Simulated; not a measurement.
# Sc2C(OH)2 MXene monolayer: electron bands

Sc2C(OH)2 MXene monolayer; a = 3.278 Å in the plane. These bands were calculated with the PBE functional (a plane-wave cutoff of 420 eV and 18 × 18 × 1 k-points). Zero is the top of the valence band.

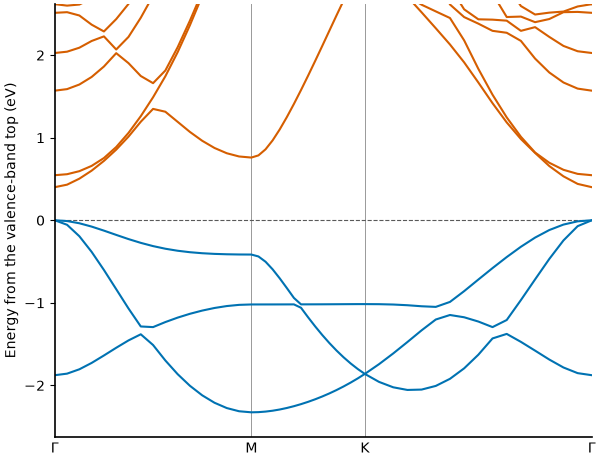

## Questions

1. Where on the path is the highest filled state?
2. Where does the lowest empty state lie?
3. Is the gap on this path direct, and how large is it?

## Answers

1. At Γ.
2. At Γ.
3. Direct, 0.40 eV.

PBE as a rule gives too small a gap, so the measured one is probably larger.

The run (SCF, bands and DOS, PBE-D3(BJ), Sc2H2CO2, 7 atoms, k-mesh 18×18×1, cutoff 420 eV) took 14 s on 2 threads of Intel Xeon 6975P-C (Granite Rapids), shared host.
